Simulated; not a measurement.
**CH₆BClOSi: density, localisation and related maps**

```xyz
11

B    -0.6443    1.5466    0.0599
C    -0.3891    0.0227    0.3358
O    -1.2998   -0.6487    1.0466
Si    1.2380   -0.8771   -0.2133
Cl   -1.2213    0.6238   -1.7327
H    -1.6107    2.0348    0.5591
H     0.3165    2.2121   -0.1936
H    -1.2042   -1.6234    1.0537
H     2.1014   -0.9246    1.0178
H     1.9047   -0.1366   -1.3186
H     0.8742   -2.2869   -0.5943
```

Theory: RKS PBE0-D4/6-31G.

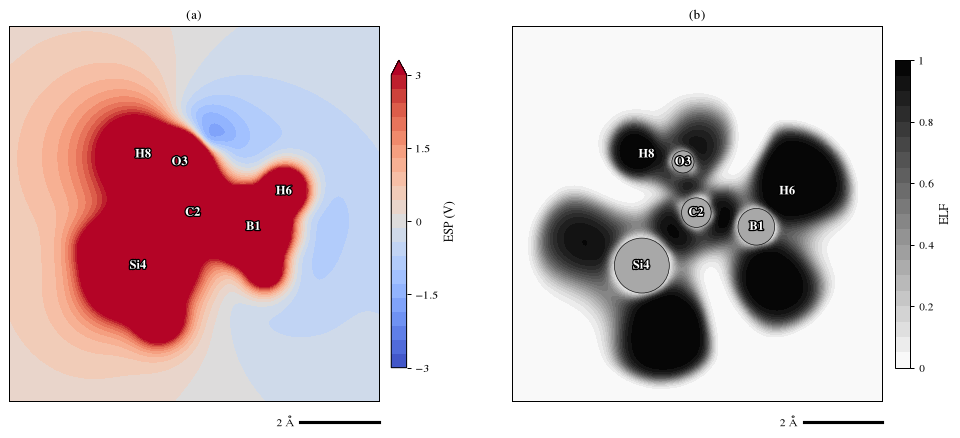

Figure 1. (a) electrostatic potential; (b) ELF on the plane of atoms B1, C2 and O3. Grey discs cover the atomic cores in the ELF map.

Describe what can be read from this map.

- The section cuts through B, C, O, Si and H sites.
- C–O (1.34 Å): the ELF peaks at about 0.85 between the atoms; a shared but strongly polarised pair.
- C–B (1.57 Å): the ELF peaks at about 1 between the atoms (localised, covalent bonding).
- C–Si (1.94 Å): the ELF peaks at about 0.95 between the atoms (a covalent bond).
- O–H (0.98 Å): the ELF climbs to about 1 towards the hydrogen, as it does in any bond to H; a covalent bond by its length.
- B–H (1.19 Å): the ELF climbs to about 1 towards the hydrogen (a covalent bond by its length).
- The ELF also peaks beside O3, away from the bonds: lone-pair regions.
- In this plane, outside the dense part of the molecule, the potential is most negative (−1.7 V) near O3.

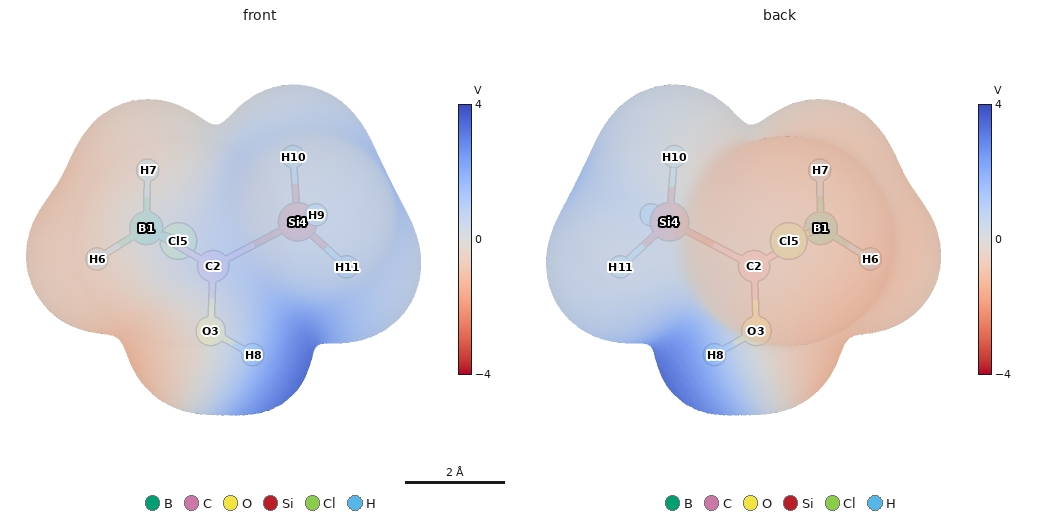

Figure 2. The molecular electrostatic potential painted on the density surface at 0.001 e/bohr³, seen from the front and from behind; red is negative and blue positive.

Where is the surface potential most negative and most positive?

The most negative region (about −1.1 V) lies over O3 and Cl5, the most positive (about +3.1 V) over H8.

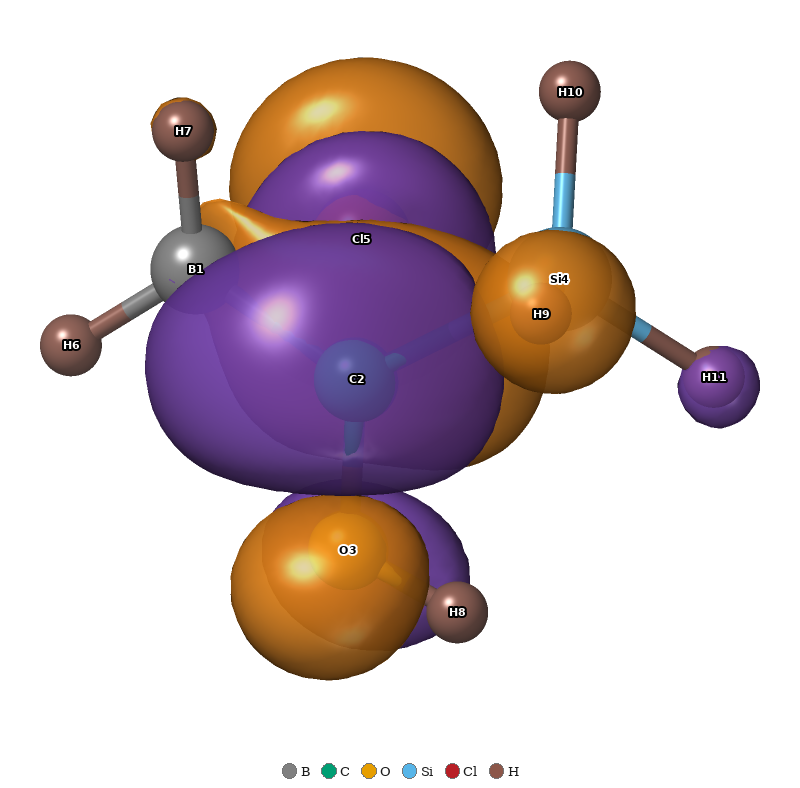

Figure 3. The LUMO at ±0.08 Å⁻³ᐟ² (orange and purple are the two phases), seen at a tilt.

Describe this orbital and give its energy.

It lies mainly on C2 (about 45 %), Cl5 (about 25 %) and O3 (about 15 %). Its energy is −2.40 eV.

Timing: the PBE0-D4/6-31G relaxation behind this (11 atoms in its input) needed 95 s on one thread of Arm Neoverse V2, with a peak memory of 0.19 GiB. Launch command: `dft run input.yaml --threads 1 --pin off --max-ram 2048MiB --backend cpu --events-out ev --progress --plain --runs-dir out`. The host was shared, and the program was a development build.
